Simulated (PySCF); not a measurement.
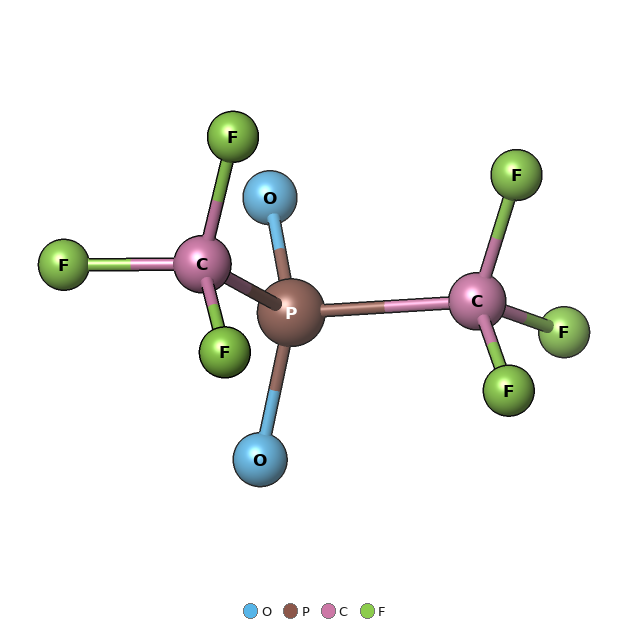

Charge −1, singlet. The geometry was computed by an optimisation with GFN2-xTB. No frequency run is at hand to confirm it as a minimum. Properties computed with PBE0/def2-SVPD, gas phase (PySCF 2.14.0).

Predict the main results.

The species is C₂F₆O₂P⁻ (`O=P([O-])(C(F)(F)F)C(F)(F)F`).
- HOMO energy (Kohn–Sham orbital): −3.94 eV
- mean static polarisability: 63.9 bohr³

The geometry is semi-empirical. Around P such bond lengths and angles can be off by a tenth of an ångström or more and by several degrees, and values that hang on the shape move with them.

Run time: the TDDFT PBE0/def2-SVPD run behind this (11 atoms in its input) needed 2.9 min of wall time on one thread (processor not recorded).
